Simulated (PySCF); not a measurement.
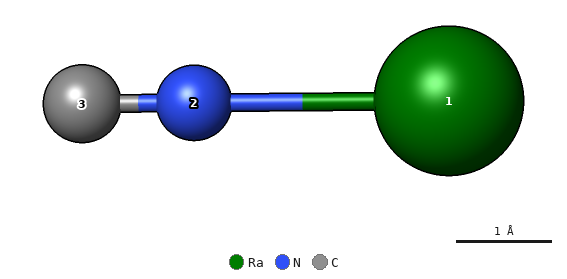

This is the input geometry for a relaxation of RaCN (charge +1). The picture is a ball-and-stick view, seen at a tilt.

Method: RKS PBE, Ra CRENBL with ECP78, N def2-SVP, C def2-SVP; non-relativistic Hamiltonian with scalar-relativistic core potentials; density fitting in PySCF.

The input:
```
mol = gto.M(atom='''
Ra     0.00000    -0.00000    -0.33349
N      0.00000     0.00000     2.35421
C      0.00000     0.00000     3.53421''',
    basis={'Ra': 'CRENBL', 'N': 'def2-SVP', 'C': 'def2-SVP'},
    ecp={'Ra': 'CRENBL'},
    charge=1, spin=0)
mf = dft.RKS(mol, xc='PBE')
mf.grids.atom_grid = (50, 194)  # f atoms: at least (60, 302), unpruned
mf = mf.density_fit()  # Ra AutoAux, N def2-universal-JKFIT, C def2-universal-JKFIT
mf.conv_tol = 1e-08; mf.max_cycle = 55
mf.kernel(dm0)
# quasi-Newton relaxation in Cartesian coordinates to a largest gradient under 0.00045 Eh/bohr, steps kept in the point group
```

Launched with:
```bash
OMP_NUM_THREADS=2 python run.py
```

Where does the relaxation end?

Answer. After 4 geometry steps the energy has fallen by 0.219 eV. Largest force component: 3.4 eV/Å at the start, 0.015 eV/Å at the end. The atom that moves furthest after the best rigid fit is Ra1 (0.14 Å). By element the largest moves are Ra 0.14 Å, N 0.08 Å, C 0.06 Å. Some distances before and after: Ra1–N2 2.688 → 2.468 Å, N2–C3 1.180 → 1.200 Å. Cost: 5.6 s on 2 threads of Intel(R) Xeon(R) Platinum 8375C CPU @ 2.90GHz (Ice Lake) (shared host), peak memory 0.37 GiB.

Final geometry:

```xyz
3

Ra    0.0000    0.0000   -0.1939
N     0.0000    0.0000    2.2745
C     0.0000    0.0000    3.4743
```

After the run, drawn alike:

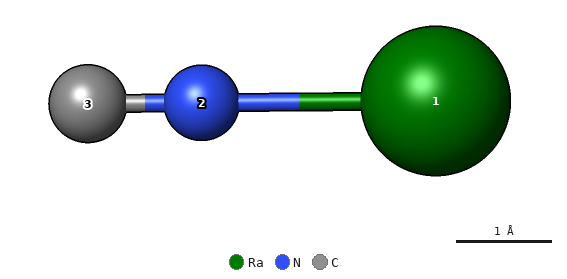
